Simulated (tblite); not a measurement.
CH10N2S2Si2: frequency calculation

CH10N2S2Si2, computed with GFN2-xTB harmonic vibrations, gas phase (tblite 0.8.0).

It belongs to a series of runs on one base structure; here: H on Si replaced by SH.

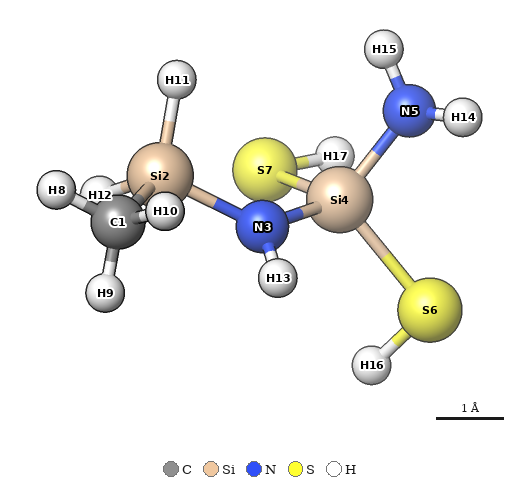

**Figure 1.** The structure as given in the input (ball-and-stick view, seen at a tilt; atoms are numbered from 1 in the order of the input).

## Input
```
{"job": {"kind": "ir", "xc": "GFN2-xTB", "basis": "xTB"}, "charge": 0, "multiplicity": 1}
C      3.054043    -0.350794     0.257160
Si     1.429848     0.270523     1.001107
N      0.161790    -0.421567     0.028220
Si    -1.512928    -0.031602     0.062767
N     -2.083462     1.376452    -0.733777
S     -2.593964    -1.621978    -0.914061
S     -2.010006     0.226160     2.139020
H      3.895027     0.096516     0.775265
H      3.152551    -1.428639     0.344544
H      3.141877    -0.092745    -0.793913
H      1.302546     1.728953     0.895149
H      1.271749    -0.153922     2.393669
H      0.437639    -1.139428    -0.622133
H     -2.208816     1.367533    -1.732267
H     -1.781188     2.281882    -0.415619
H     -2.361674    -2.537954     0.012674
H     -3.302032     0.442639     1.941746
```

The first line tells a small driver script what to run in tblite; the rest is the geometry in Å.

Run on 1 CPU thread, shared host.

Run as:
```bash
OMP_NUM_THREADS=1 python <driver script> task.json out
```

## Log
```
mode    cm-1     km/mol
  1      20.8      0.96
  2      41.1      1.36
  3      71.6      0.85
  4     101.0     10.65
  5     116.3     18.50
  6     126.5      0.49
  7     143.4      2.35
  8     153.7      8.57
  9     168.8     32.40
 10     189.4      8.44
 11     218.0     30.74
 12     229.8     28.01
 13     252.5     34.72
 14     266.3     37.12
 15     437.8     38.72
 16     465.0    134.52
 17     484.5    145.74
 18     540.0     65.11
 19     591.3     19.71
 20     680.2     88.64
 21     701.8      6.00
 22     711.1     37.54
 23     725.8    210.76
 24     768.0     40.12
 25     788.7     39.02
 26     805.6    313.91
 27     822.3     77.51
 28     850.3    224.94
 29     903.6    186.74
 30     986.7    299.69
 31    1180.7    427.53
 32    1375.6     12.43
 33    1487.9      0.11
 34    1491.2     85.36
 35    1496.4      0.21
 36    2213.5    359.51
 37    2251.5    195.00
 38    2469.0     97.17
 39    2475.8     93.59
 40    3040.1     33.93
 41    3040.7     19.20
 42    3062.4     24.09
 43    3471.4      0.61
 44    3477.6     11.22
 45    3518.0      0.19
```

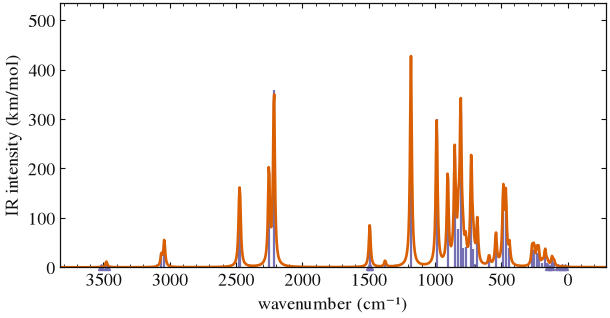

**Figure 2.** Harmonic infrared spectrum, unscaled: sticks (degenerate modes added up, dark ones marked on the axis) with a Lorentzian envelope of 16 cm⁻¹ full width, scaled to the tallest stick. 45 modes from 21 to 3518 cm⁻¹, none imaginary. The strongest line is at 1181 cm⁻¹ (428 km/mol).

## Key numbers

```json
{"quantity": "outcome", "value": "converged"}
{"quantity": "total energy", "value": "−629.6656 eV"}
{"quantity": "zero-point energy", "value": "70.6410 kcal/mol"}
{"quantity": "wall time", "value": "1.4 s"}
{"quantity": "peak memory", "value": "0.18 GiB"}
```

Hardware used: one thread of Arm Neoverse N1. The machine was shared with other jobs.
